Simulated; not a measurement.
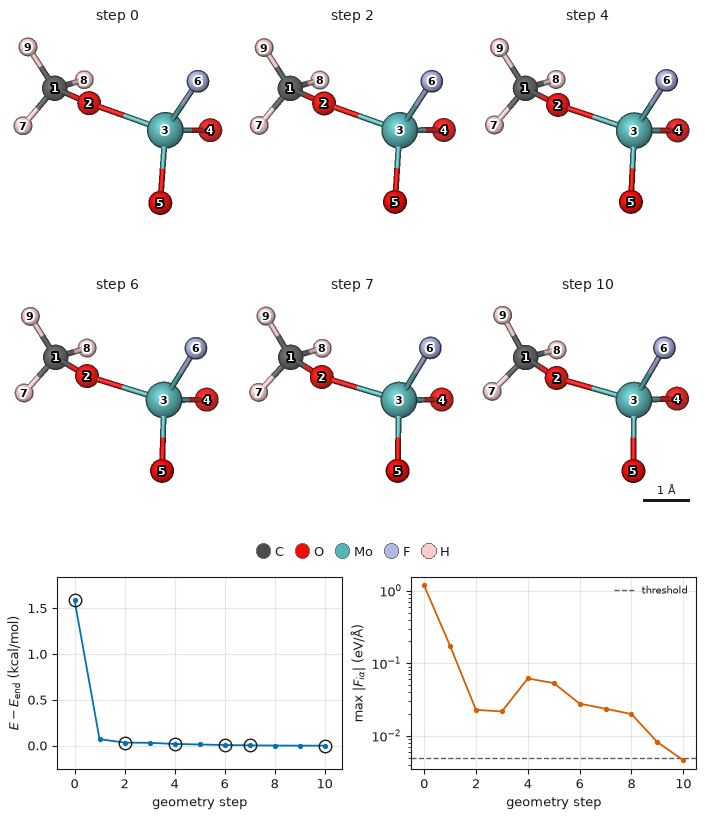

Frames of a relaxation of CH₃FMoO₃, marked on the history of the run. A ball-and-stick model, seen from a free direction.

The start comes from PBE-D4/def2-SVP.

The calculation used an electronic-structure code, RKS PBE0-D4/def2-TZVP.

Input file:
```yaml
crystal:
  periodic: [false, false, false]
  atoms:
    - {symbol: C, position_ang: [0.203340, -1.238579, 0.979740]}
    - {symbol: O, position_ang: [0.340543, 0.093336, 0.526307]}
    - {symbol: Mo, position_ang: [-0.125050, 1.198262, -0.888053]}
    - {symbol: O, position_ang: [-1.210010, 0.360054, -1.886687]}
    - {symbol: O, position_ang: [1.256456, 1.537959, -1.814801]}
    - {symbol: F, position_ang: [-0.892533, 2.778369, -0.265036]}
    - {symbol: H, position_ang: [1.147704, -1.794955, 0.798528]}
    - {symbol: H, position_ang: [-0.633712, -1.754602, 0.461323]}
    - {symbol: H, position_ang: [0.001662, -1.226146, 2.071677]}
basis:
  gaussian: {orbitals: def2-TZVP}
hamiltonian: {xc: pbe0, dispersion: d4}
relax: {f_tol: 0.005, max_steps: 150}
```

Launched with:
```bash
dft run in.yaml --threads 4 --pin off --events-out ev --progress --plain --max-ram 10444MiB
```

### Describe the path.

The largest move after the best rigid fit is that of O2, 0.14 Å. Largest moves by element: O 0.14 Å, F 0.12 Å, H 0.11 Å, Mo 0.04 Å, C 0.03 Å. Among the contacts that change: Mo3–O4 1.696 → 1.673 Å, C1–H7 1.111 → 1.092 Å, O2–Mo3 1.854 → 1.837 Å, Mo3–F6 1.864 → 1.849 Å. Bond angles that change, for instance: C1–O2–Mo3 141.4° → 137.9°. After 10 geometry steps the energy has fallen by 1.59 kcal/mol. The largest force component goes from 1.2 to 0.0046 eV/Å. The run took 48 s on 4 threads of Arm Neoverse V1 (shared host). From step 0 to 2: F6 moves most (0.04 Å), energy −1.56 kcal/mol. From step 2 to 4: O2 moves most (0.04 Å), energy −0.01 kcal/mol. From step 4 to 6: O2 moves most (0.05 Å), energy −0.01 kcal/mol. From step 6 to 7: O2 moves most (0.02 Å), energy 0.00 kcal/mol. From step 7 to 10: H atoms move most (0.04 Å), energy 0.00 kcal/mol.

```json
{"step": "0", "E − E(0), kcal/mol": "0.00", "largest force component, eV/Å": "1.1802"}
{"step": "1", "E − E(0), kcal/mol": "-1.52", "largest force component, eV/Å": "0.1744"}
{"step": "2", "E − E(0), kcal/mol": "-1.56", "largest force component, eV/Å": "0.0228"}
{"step": "3", "E − E(0), kcal/mol": "-1.56", "largest force component, eV/Å": "0.0216"}
{"step": "4", "E − E(0), kcal/mol": "-1.57", "largest force component, eV/Å": "0.0617"}
{"step": "5", "E − E(0), kcal/mol": "-1.58", "largest force component, eV/Å": "0.0533"}
{"step": "6", "E − E(0), kcal/mol": "-1.58", "largest force component, eV/Å": "0.0277"}
{"step": "7", "E − E(0), kcal/mol": "-1.59", "largest force component, eV/Å": "0.0236"}
{"step": "8", "E − E(0), kcal/mol": "-1.59", "largest force component, eV/Å": "0.0199"}
{"step": "9", "E − E(0), kcal/mol": "-1.59", "largest force component, eV/Å": "0.0082"}
{"step": "10", "E − E(0), kcal/mol": "-1.59", "largest force component, eV/Å": "0.0046"}
```
